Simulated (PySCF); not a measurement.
## C3H9As: core-level calculation

C3H9As, SMILES CC(C)[AsH2], computed with delta-SCF UKS HF, pcX-2 on the ionised atom, pcseg-1 elsewhere, spin-free X2C (PySCF 2.14.0).

Figures and captions count atoms from 1; the log counts them from 0 in places.

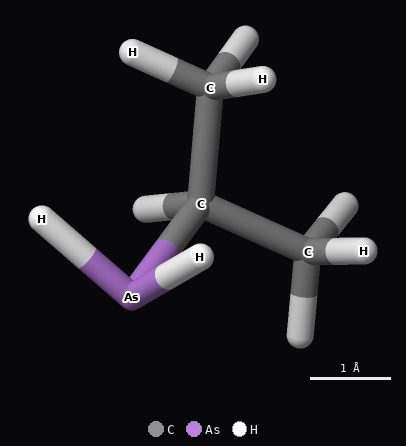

Figure 1. The input geometry (stick view, seen at a tilt). Bond lengths as drawn: As–C 1.99 Å, As–H 1.53 Å, C–C 1.52 Å and C–H 1.10 Å.

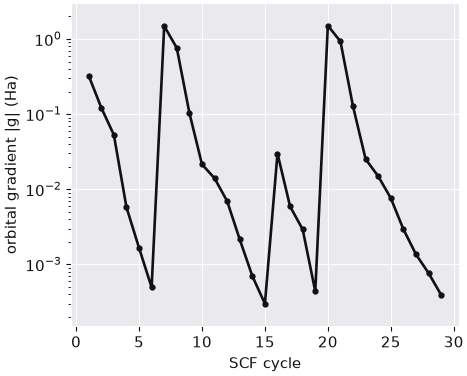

Figure 2. Convergence of the self-consistent field: orbital gradient |g| against the SCF cycle. All cycles printed in the log are drawn one after another.

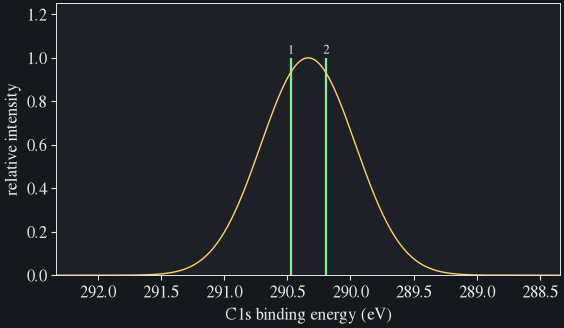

Figure 3. C1s binding energies by ΔSCF of the atoms computed, labelled by atom number, with a Gaussian envelope of 0.8 eV full width. They run from 290.19 eV (atom 2) to 290.47 eV (atom 1).

The input and output of the run follow.

Input file
```
{"job": {"kind": "xps", "xc": "HF"}, "charge": 0, "multiplicity": 1}
C     -0.577835    -0.943349    -0.703597
C      0.199614     0.306591    -0.324463
C     -0.644436     1.288176     0.479332
As     1.887546    -0.061218     0.667831
H      0.026929    -1.639492    -1.303399
H     -1.474768    -0.682606    -1.292300
H     -0.917821    -1.484291     0.194596
H      0.544921     0.810696    -1.244446
H     -1.547535     1.577273    -0.083581
H     -0.091803     2.208924     0.721559
H     -0.981017     0.839829     1.428981
H      2.341309    -1.212414    -0.227439
H      1.243388    -1.021803     1.667757
```

The first line tells a small driver script what to run in PySCF; the rest is the geometry in Å.

Command:
```bash
OMP_NUM_THREADS=1 python <driver script> task.json out
```

Log
```
ground state, core basis on atom 0 (C), 145 functions
  cycle   1  E = -2372.25175098  |g| = 3.26e-01
  cycle   2  E = -2372.29195509  |g| = 1.22e-01
  cycle   3  E = -2372.29617064  |g| = 5.31e-02
  cycle   4  E = -2372.29714503  |g| = 5.77e-03
  cycle   5  E = -2372.29716386  |g| = 1.66e-03
  cycle   6  E = -2372.29716587  |g| = 4.93e-04
  E(ground) = -2372.29716587 Eh
hole in C 1s of atom 0
  cycle   1  E = -2361.06905336  |g| = 1.49e+00
  cycle   2  E = -2361.42478144  |g| = 7.60e-01
  cycle   3  E = -2361.61670283  |g| = 1.04e-01
  cycle   4  E = -2361.62138941  |g| = 2.15e-02
  cycle   5  E = -2361.62197605  |g| = 1.40e-02
  cycle   6  E = -2361.62238169  |g| = 6.95e-03
  cycle   7  E = -2361.62250277  |g| = 2.15e-03
  cycle   8  E = -2361.62251175  |g| = 7.00e-04
  cycle   9  E = -2361.62251256  |g| = 2.99e-04
  E(ion) = -2361.62251256 Eh   <S^2> = 0.7868   hole on atom = 1.000   binding energy = 290.472 eV
ground state, core basis on atom 1 (C), 145 functions
  cycle   1  E = -2372.30247687  |g| = 2.99e-02
  cycle   2  E = -2372.30260254  |g| = 5.90e-03
  cycle   3  E = -2372.30261148  |g| = 2.92e-03
  cycle   4  E = -2372.30261383  |g| = 4.38e-04
  E(ground) = -2372.30261383 Eh
hole in C 1s of atom 1
  cycle   1  E = -2361.05280342  |g| = 1.51e+00
  cycle   2  E = -2361.33146101  |g| = 9.29e-01
  cycle   3  E = -2361.62881103  |g| = 1.27e-01
  cycle   4  E = -2361.63647483  |g| = 2.52e-02
  cycle   5  E = -2361.63733543  |g| = 1.49e-02
  cycle   6  E = -2361.63792817  |g| = 7.62e-03
  cycle   7  E = -2361.63812641  |g| = 2.94e-03
  cycle   8  E = -2361.63815624  |g| = 1.36e-03
  cycle   9  E = -2361.63816324  |g| = 7.66e-04
  cycle  10  E = -2361.63816611  |g| = 3.92e-04
  E(ion) = -2361.63816611 Eh   <S^2> = 0.8061   hole on atom = 1.000   binding energy = 290.194 eV
```

Key numbers

| quantity | value |
| --- | --- |
| outcome | converged |
| hardware | 1 CPU thread, shared host |
| wall time | 9.3 s |
| peak memory | 0.55 GiB |

Hardware: one thread of Arm Neoverse V2. The machine was shared with other jobs.
